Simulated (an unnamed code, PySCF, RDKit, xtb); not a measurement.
# Which structure has the formula C2H5GeLiO?, part 3 of 3

Given the formula C2H5GeLiO and nothing else, which arrangement of the atoms is the most stable in the gas at 298.15 K, and what are its properties?

xtb, the unnamed code and PySCF; isolated molecules. The steps go on from the part before.

### Step 14. Density, orbitals and dipole (PBE0/def2-TZVPD)

File input.yaml:

```yaml
crystal:
  periodic: [false, false, false]
  atoms:
    - symbol: C
      position_ang: [0.892473, 1.811548, -0.755489]
    - symbol: C
      position_ang: [0.917074, 0.274592, -0.788454]
    - symbol: Ge
      position_ang: [-0.861032, 2.802098, -1.500875]
    - symbol: Li
      position_ang: [-1.196125, -0.168548, -1.734814]
    - symbol: O
      position_ang: [-1.807692, 1.384666, -1.959778]
    - symbol: H
      position_ang: [1.039345, 2.169073, 0.288780]
    - symbol: H
      position_ang: [1.754700, 2.215294, -1.332945]
    - symbol: H
      position_ang: [1.846168, -0.190317, -0.391287]
    - symbol: H
      position_ang: [0.099496, -0.168362, -0.162366]
    - symbol: H
      position_ang: [0.838192, -0.120631, -1.834499]
basis:
  gaussian:
    orbitals: def2-TZVPD
output: {forces: true, orbitals: {seedname: orbitals}}
hamiltonian:
  xc: {name: PBE0}
```

The run is started by

```
$ dft run input.yaml --threads 2 --pin off --max-ram 4350MiB --events-out events.jsonl --progress --plain --runs-dir runs
```

The program printed, shortened:

```text
Warning: RAYON_NUM_THREADS=2 ignored (pool sized by the plan → 2); use --threads N
Functional definition: PBE0
  name "PBE0"
[...]
1378 factors; their error is unknown
[...]
mean field -60915.88840029 eV, -2238.6176084386 hartree, gradient 1.3e-5 eV, S^2 0.000000; 0 other end points of the search recorded, 0 dependent functions left out
[...]
reference -60915.88843989 eV, -2238.6176098937 hartree; 30, 30 occupied and 200, 200 virtual orbitals, 1378 factors
[...]
Atom 5 at     1.039345     2.169073     0.288780 Å, force    -0.069142    -0.168446    -0.480662 eV/Å
Atom 6 at     1.754700     2.215294    -1.332945 Å, force    -0.397704    -0.189702     0.264621 eV/Å
Atom 7 at     1.846168    -0.190317    -0.391287 Å, force    -0.429981     0.274111    -0.182250 eV/Å
Atom 8 at     0.099496    -0.168362    -0.162366 Å, force     0.376905     0.257861    -0.248946 eV/Å
Atom 9 at     0.838192    -0.120631    -1.834499 Å, force     0.064599     0.237574     0.458164 eV/Å
Dipole moment:     0.364760    -1.110168     0.128876 e Å
```

Wall time 9.6 s (2 threads of Arm Neoverse V1, shared host); peak memory 0.67 GiB.

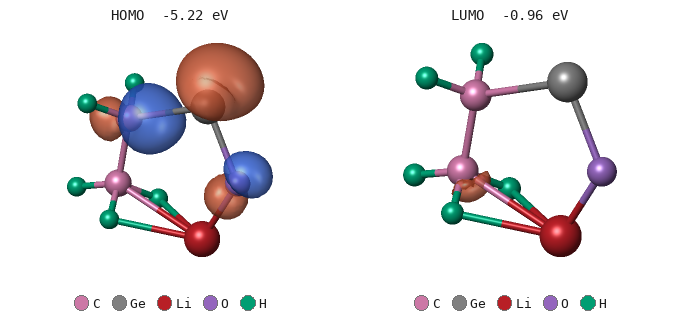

Frontier orbitals of this run, surfaces at ±0.2 Å^-3/2.

### Step 15. Frequencies after a tight-binding relaxation (GFN2-xTB)

File start.xyz:

```xyz
10
c939a
C      0.892473     1.811548    -0.755489
C      0.917074     0.274592    -0.788454
Ge    -0.861032     2.802098    -1.500875
Li    -1.196125    -0.168548    -1.734814
O     -1.807692     1.384666    -1.959778
H      1.039345     2.169073     0.288780
H      1.754700     2.215294    -1.332945
H      1.846168    -0.190317    -0.391287
H      0.099496    -0.168362    -0.162366
H      0.838192    -0.120631    -1.834499
```

The run is started by

```
$ xtb start.xyz --gfn 2 --ohess tight
```

The program printed, shortened:

```text
[...]
         ::                     SUMMARY                     ::
         :::::::::::::::::::::::::::::::::::::::::::::::::::::
         :: total energy             -13.169247807789 Eh    ::
         :: gradient norm              0.000170386135 Eh/a0 ::
         :: HOMO-LUMO gap              2.459376773595 eV    ::
         ::.................................................::
         :: SCC energy               -13.285513379721 Eh    ::
         :: -> isotropic ES            0.068461547589 Eh    ::
         :: -> anisotropic ES          0.006801395164 Eh    ::
         :: -> anisotropic XC          0.003447369270 Eh    ::
         :: -> dispersion             -0.006052743552 Eh    ::
         :: repulsion energy           0.116265571932 Eh    ::
         :: add. restraining           0.000000000000 Eh    ::
         :: total charge               0.000000000000 e     ::
         :::::::::::::::::::::::::::::::::::::::::::::::::::::
[...]
          | TOTAL ENERGY              -13.169247807788 Eh   |
          | TOTAL ENTHALPY            -13.094574772369 Eh   |
          | TOTAL FREE ENERGY         -13.135361420355 Eh   |
          | GRADIENT NORM               0.000170322383 Eh/α |
[...]
```

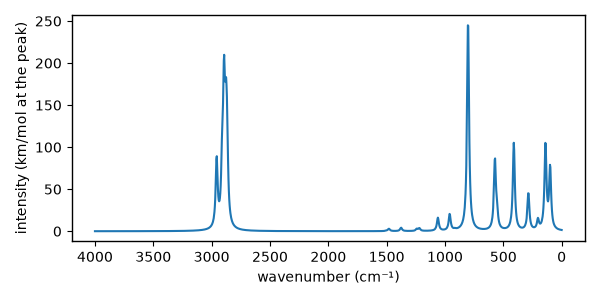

Harmonic infrared spectrum, unscaled, lines broadened by 10 cm⁻¹.

### Step 16. Electronic excitations (TD-CAM-B3LYP/def2-SVPD)

An in-house driver calls PySCF's response routines at TD-CAM-B3LYP/def2-SVPD; it has no typed input.

The program printed:

```text
coarse grid: 40400 points
cycle   1  E = -2238.4166087564  dE = -4.274e-01  |g| = 1.117e+00  |ddm| = 3.449e+00
cycle   2  E = -2236.8628501542  dE =  1.554e+00  |g| = 2.722e+00  |ddm| = 3.688e+00
cycle   3  E = -2238.6707390918  dE = -1.808e+00  |g| = 2.143e-01  |ddm| = 3.131e+00
cycle   4  E = -2238.6781830415  dE = -7.444e-03  |g| = 1.535e-01  |ddm| = 4.257e-01
cycle   5  E = -2238.6830606629  dE = -4.878e-03  |g| = 1.825e-02  |ddm| = 1.564e-01
cycle   6  E = -2238.6831673592  dE = -1.067e-04  |g| = 6.222e-03  |ddm| = 3.721e-02
cycle   7  E = -2238.6831786032  dE = -1.124e-05  |g| = 2.071e-03  |ddm| = 1.096e-02
cycle   8  E = -2238.6831801541  dE = -1.551e-06  |g| = 4.777e-04  |ddm| = 4.597e-03
final grid: 84376 points
cycle   9  E = -2238.6831902959  dE = -1.561e-07  |g| = 4.817e-04  |ddm| = 3.859e-03
cycle  10  E = -2238.6831902604  dE =  3.548e-08  |g| = 7.243e-04  |ddm| = 1.228e-03
cycle  11  E = -2238.6831903552  dE = -9.481e-08  |g| = 1.228e-04  |ddm| = 6.123e-04
cycle  12  E = -2238.6831903590  dE = -3.814e-09  |g| = 2.951e-05  |ddm| = 1.601e-04
cycle  13  E = -2238.6831903602  dE = -1.233e-09  |g| = 9.915e-06  |ddm| = 1.999e-04
cycle  14  E = -2238.6831903603  dE = -5.002e-11  |g| = 3.067e-06  |ddm| = 3.303e-05
converged SCF energy = -2238.6831903603

Static polarisability (au): isotropic 73.054, principal 58.551 75.459 85.153

Singlet excitations
state   eV       nm        f      main configurations
  1   3.0470    406.9   0.01888   H->L+1 0.96
  2   3.7677    329.1   0.00679   H->L 0.93
  3   4.9499    250.5   0.00860   H-1->L+1 0.82, H->L+2 0.13
  4   4.9642    249.8   0.01422   H->L+2 0.80, H-1->L+1 0.12
  5   4.9985    248.0   0.00483   H->L+3 0.72, H->L+4 0.20
  6   5.3464    231.9   0.02286   H->L+4 0.52, H->L+6 0.15, H->L+3 0.15
  7   5.5950    221.6   0.03438   H-1->L 0.81
  8   5.6716    218.6   0.02010   H-2->L 0.92

Triplet excitations (Tamm-Dancoff, eV): 2.1913 3.7073 4.3686
```

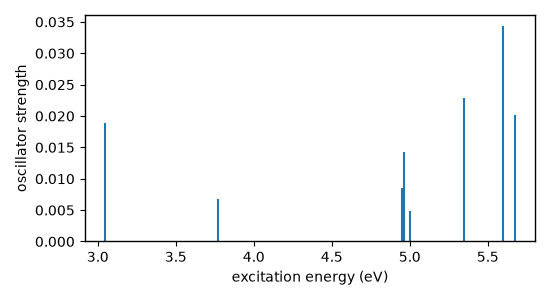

Vertical excitations as sticks.

The roots found:

```
excited state  energy (eV)  strength
            1        3.047    0.0189
            2        3.768    0.0068
            3        4.950    0.0086
            4        4.964    0.0142
            5        4.998    0.0048
            6        5.346    0.0229
            7        5.595    0.0344
            8        5.672    0.0201
```

### Step 17. NMR shieldings (GIAO PBE0/pcSseg-1)

An in-house driver calls PySCF's response routines at GIAO PBE0/pcSseg-1; it has no typed input.

The program printed:

```text
coarse grid: 40400 points
cycle   1  E = -2238.0109308887  dE = -4.599e-01  |g| = 1.383e+00  |ddm| = 2.751e+00
cycle   2  E = -2233.7592549130  dE =  4.252e+00  |g| = 3.309e+00  |ddm| = 4.097e+00
cycle   3  E = -2238.1148904060  dE = -4.356e+00  |g| = 9.436e-01  |ddm| = 3.982e+00
cycle   4  E = -2238.2910112515  dE = -1.761e-01  |g| = 3.087e-01  |ddm| = 6.403e-01
cycle   5  E = -2238.3106242673  dE = -1.961e-02  |g| = 1.399e-01  |ddm| = 3.492e-01
cycle   6  E = -2238.3151450519  dE = -4.521e-03  |g| = 4.410e-02  |ddm| = 1.483e-01
cycle   7  E = -2238.3155454348  dE = -4.004e-04  |g| = 6.924e-03  |ddm| = 3.765e-02
cycle   8  E = -2238.3155578855  dE = -1.245e-05  |g| = 2.154e-03  |ddm| = 8.212e-03
cycle   9  E = -2238.3155588988  dE = -1.013e-06  |g| = 3.514e-04  |ddm| = 2.036e-03
final grid: 84376 points
cycle  10  E = -2238.3156066139  dE = -2.406e-08  |g| = 4.773e-04  |ddm| = 1.416e-03
cycle  11  E = -2238.3156065189  dE =  9.506e-08  |g| = 8.299e-04  |ddm| = 9.319e-04
cycle  12  E = -2238.3156066550  dE = -1.361e-07  |g| = 2.054e-04  |ddm| = 6.365e-04
cycle  13  E = -2238.3156066630  dE = -8.017e-09  |g| = 8.006e-06  |ddm| = 1.269e-04
cycle  14  E = -2238.3156066630  dE = -8.185e-12  |g| = 4.161e-06  |ddm| = 1.295e-05
converged SCF energy = -2238.3156066630

GIAO shielding tensors (ppm)
atom      isotropic    diamagn.    paramagn.     s11        s22        s33       span
  0 C      137.158     248.383    -111.225     85.737    148.576    177.161     91.424
  1 C      168.895     250.966     -82.072    161.769    162.800    182.115     20.345
  2 Ge     544.400    2751.512   -2207.113   -443.845    929.299   1147.745   1591.590
  3 Li      87.398     101.224     -13.826     77.978     86.377     97.839     19.861
  4 O     -210.703     403.191    -613.893   -594.396   -345.884    308.173    902.569
  5 H       30.139      30.031       0.108     26.566     30.345     33.507      6.941
  6 H       30.142      29.306       0.836     26.568     30.348     33.509      6.941
  7 H       28.937      29.921      -0.984     23.819     26.637     36.356     12.537
  8 H       30.415      33.265      -2.850     27.088     28.732     35.425      8.338
  9 H       30.417      30.570      -0.154     27.091     28.731     35.428      8.337
```

Isotropic shieldings (absolute, not shifts):

```
atoms  shielding (ppm)
   C1            137.2
   C2            168.9
  Ge3            544.4
  Li4             87.4
   O5           -210.7
   H6            30.14
   H7            30.14
   H8            28.94
   H9            30.41
  H10            30.42
```

### Step 18. The cation at the same geometry (PBE0/def2-TZVPD)

File input.yaml:

```yaml
basis:
  gaussian:
    orbitals: def2-TZVPD
crystal:
  periodic: [false, false, false]
  atoms:
    - {symbol: C, position_ang: [0.892473, 1.811548, -0.755489]}
    - {symbol: C, position_ang: [0.917074, 0.274592, -0.788454]}
    - {symbol: Ge, position_ang: [-0.861032, 2.802098, -1.500875]}
    - {symbol: Li, position_ang: [-1.196125, -0.168548, -1.734814]}
    - {symbol: O, position_ang: [-1.807692, 1.384666, -1.959778]}
    - {symbol: H, position_ang: [1.039345, 2.169073, 0.288780]}
    - {symbol: H, position_ang: [1.754700, 2.215294, -1.332945]}
    - {symbol: H, position_ang: [1.846168, -0.190317, -0.391287]}
    - {symbol: H, position_ang: [0.099496, -0.168362, -0.162366]}
    - {symbol: H, position_ang: [0.838192, -0.120631, -1.834499]}
total_charge: 1
magnetization:
  spin_polarized: true
  initial_magnetization: 1
hamiltonian:
  xc: {name: PBE0}
```

The run is started by

```
$ dft run input.yaml --threads 2 --pin off --max-ram 4350MiB --events-out events.jsonl --progress --plain --runs-dir runs
```

The program printed, shortened:

```text
Warning: RAYON_NUM_THREADS=2 ignored (pool sized by the plan → 2); use --threads N
[... 2 set-up lines as earlier in the session ...]
[...]
1378 factors; their error is unknown
[...]
mean field -60908.72961254 eV, -2238.3545278412 hartree, gradient 1.9e-5 eV, S^2 0.761226; 0 other end points of the search recorded, 0 dependent functions left out
reference -60908.72964893 eV, -2238.3545291785 hartree; 30, 29 occupied and 200, 201 virtual orbitals, 1378 factors
Total energy: -60908.72964893 eV, -2238.3545291785 hartree
```

Run time: 15 s. Hardware: 2 threads of Arm Neoverse V1, shared host; peak memory 0.83 GiB.

Difference from the parent: 7.16 eV.

### Step 19. The anion at the same geometry (PBE0/def2-TZVPD)

input.yaml, as its differences from that of step 18:

```diff
@@ -1,4 +1 @@
-basis:
-  gaussian:
-    orbitals: def2-TZVPD
 crystal:
@@ -16,7 +13,7 @@
     - {symbol: H, position_ang: [0.838192, -0.120631, -1.834499]}
-total_charge: 1
-magnetization:
-  spin_polarized: true
-  initial_magnetization: 1
-hamiltonian:
-  xc: {name: PBE0}
+basis:
+  gaussian: {orbitals: def2-TZVPD}
+total_charge: -1
+magnetization: {spin_polarized: true, initial_magnetization: 1}
+hamiltonian: {xc: {name: PBE0}}
+scf: {lower_state_search: off}
```

The run is started by

```
$ dft run input.yaml --threads 2 --pin off --max-ram 4350MiB --events-out events.jsonl --progress --plain --runs-dir runs
```

The program printed, shortened:

```text
Warning: RAYON_NUM_THREADS=2 ignored (pool sized by the plan → 2); use --threads N
[... 2 set-up lines as earlier in the session ...]
[...]
1378 factors; their error is unknown
[...]
mean field -60916.08232572 eV, -2238.6247350667 hartree, gradient 7.3e-6 eV, S^2 0.750092; 0 other end points of the search recorded, 0 dependent functions left out
reference -60916.08237932 eV, -2238.6247370365 hartree; 31, 30 occupied and 199, 200 virtual orbitals, 1378 factors
Total energy: -60916.08237932 eV, -2238.6247370365 hartree
Checks for a lower state left out: stability, starts, cluster_reference, orbital_swaps, neighbouring_geometries, increment
```

It took 9.6 s on 2 threads of Arm Neoverse V1, shared host; peak memory 0.74 GiB.

Parent less the species with the added electron: 0.19 eV.

### Step 20. The triplet at the same geometry (PBE0/def2-TZVPD)

input.yaml, as its differences from that of step 19:

```diff
@@ -14,6 +14,8 @@
 basis:
-  gaussian: {orbitals: def2-TZVPD}
-total_charge: -1
-magnetization: {spin_polarized: true, initial_magnetization: 1}
-hamiltonian: {xc: {name: PBE0}}
-scf: {lower_state_search: off}
+  gaussian:
+    orbitals: def2-TZVPD
+magnetization:
+  spin_polarized: true
+  initial_magnetization: 2
+hamiltonian:
+  xc: {name: PBE0}
```

The run is started by

```
$ dft run input.yaml --threads 2 --pin off --max-ram 4350MiB --events-out events.jsonl --progress --plain --runs-dir runs
```

The program printed, shortened:

```text
Warning: RAYON_NUM_THREADS=2 ignored (pool sized by the plan → 2); use --threads N
[... 2 set-up lines as earlier in the session ...]
[...]
1378 factors; their error is unknown
[...]
mean field -60913.74782674 eV, -2238.5389438115 hartree, gradient 2.0e-5 eV, S^2 2.008663; 0 other end points of the search recorded, 0 dependent functions left out
reference -60913.74789729 eV, -2238.5389464042 hartree; 31, 29 occupied and 199, 201 virtual orbitals, 1378 factors
Total energy: -60913.74789729 eV, -2238.5389464042 hartree
```

Run time: 15 s. Hardware: 2 threads of Arm Neoverse V1, shared host; peak memory 0.83 GiB.

It lies 2.14 eV above the singlet.

### Step 21. Results

This closing draws on all 3 parts.

| quantity | value |
| --- | --- |
| lowest structure found | [H]1[Li]2[H][CH]1[CH2][Ge][O]2 ‡, singlet, Cs |
| next finalist | [H]1[Ge]2[H][Li]13[O][CH]3[CH2]2 ‡, singlet, 15.3 kcal/mol higher in G |
| share at equilibrium, among the finalists | 100.0 % |
| funnel | 163 starts, 114 minima at GFN2-xTB, 13 screening runs, 4 rescued, 3 relaxed, 3 ranked |
| harmonic wavenumbers, lowest and highest (BLYP-D3(BJ)/def2-SVP) | 108 and 2974 cm⁻¹ |
| rotational constants, same geometry | 0.1872, 0.09771, 0.06584 cm⁻¹ |
| dipole moment (PBE0/def2-TZVPD) | 5.65 D |
| HOMO energy (PBE0/def2-TZVPD) | -5.22 eV |
| LUMO energy (PBE0/def2-TZVPD) | -0.96 eV |
| HOMO–LUMO gap (PBE0/def2-TZVPD) | 4.25 eV |
| lowest excitation (TD-CAM-B3LYP/def2-SVPD) | 3.05 eV (f = 0.019) |
| strongest of the states computed, same level | 5.59 eV (f = 0.034) |
| lowest triplet excitation, same level, Tamm-Dancoff | 2.19 eV |
| vertical ionisation energy | 7.16 eV |
| vertical electron affinity | 0.19 eV |
| vertical triplet less singlet | +2.14 eV |

What this shows: `[H]1[Li]2[H][CH]1[CH2][Ge][O]2` ‡ comes out lowest. Among the finalists first place is clear (15.3 kcal/mol); structures outside the list aren't covered. BLYP-D3(BJ)/def2-SVP, HF/def2-SVP and MP2/def2-SVP already put its bonding pattern lowest among the structures in one piece. Lowest found is not proven lowest: the search is finite, and each finalist counts with one conformer. Patterns outside the rules of the enumeration were met only by chance. Bonds to the alkali or alkaline-earth atom are largely ionic, and its place along soft bends is ill-defined.

‡ marks the bonded skeleton alone, with all bonds drawn single: no Lewis structure was assigned that passes a check against the bond lengths.
